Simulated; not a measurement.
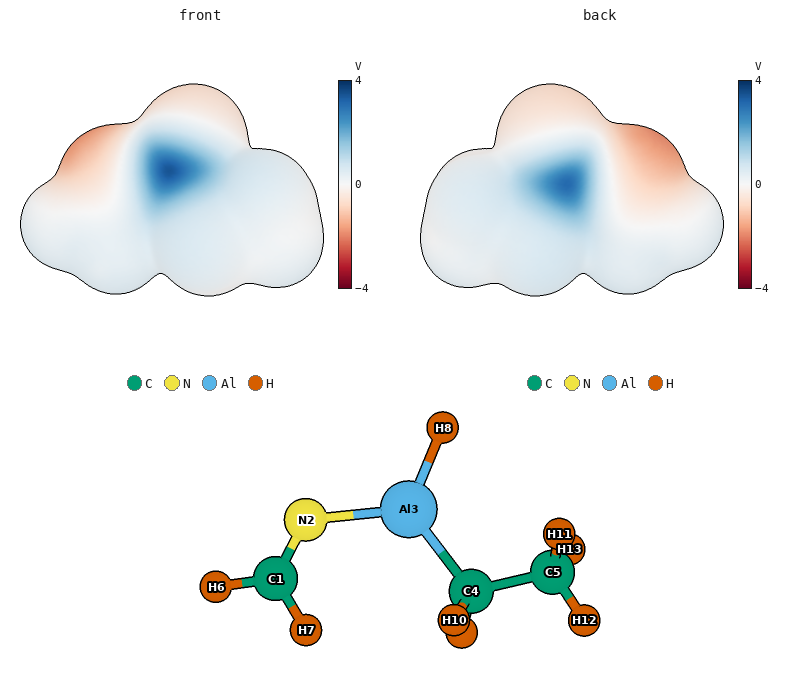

Figure 1: C₃H₈AlN. The molecular electrostatic potential painted on the density surface at 0.001 e/bohr³, seen from the front and from behind; the colour scale runs from red (negative) to blue (positive). The bare structure is drawn below in the same view.

Level of theory: SCF hf, Gaussian basis.

```yaml
atoms:
  - { symbol: C, position_ang: [0.2556, 1.9675, 2.0896] }
  - { symbol: N, position_ang: [1.0960, 1.0964, 1.9477] }
  - { symbol: Al, position_ang: [0.9659, -0.2396, 0.5867] }
  - { symbol: C, position_ang: [-0.4652, -0.2495, -0.6831] }
  - { symbol: C, position_ang: [-0.4218, -1.4174, -1.6876] }
  - { symbol: H, position_ang: [0.3087, 2.7704, 2.8603] }
  - { symbol: H, position_ang: [-0.6262, 2.0610, 1.4197] }
  - { symbol: H, position_ang: [2.1791, -1.3344, 0.4831] }
  - { symbol: H, position_ang: [-0.5511, 0.7220, -1.1859] }
  - { symbol: H, position_ang: [-1.4788, -0.3585, -0.0762] }
  - { symbol: H, position_ang: [-0.4303, -2.3824, -1.1120] }
  - { symbol: H, position_ang: [-1.2716, -1.3827, -2.3463] }
  - { symbol: H, position_ang: [0.4601, -1.2875, -2.2813] }
```

Which sites attract a positive test charge, and which a negative one?

A positive charge is drawn to the negative regions and a negative charge to the positive ones. The most negative region (about −1.8 V, or −42 kcal/mol for a unit charge) lies over N2, the most positive (about +3.1 V, or +71 kcal/mol for a unit charge) over Al3. N2 is a likely acceptor of a hydrogen bond.

Run time: the run behind this (13 atoms in its input) needed 1.5 s of wall time on one thread of Arm Neoverse V1. The host was shared, and the program was a development build.
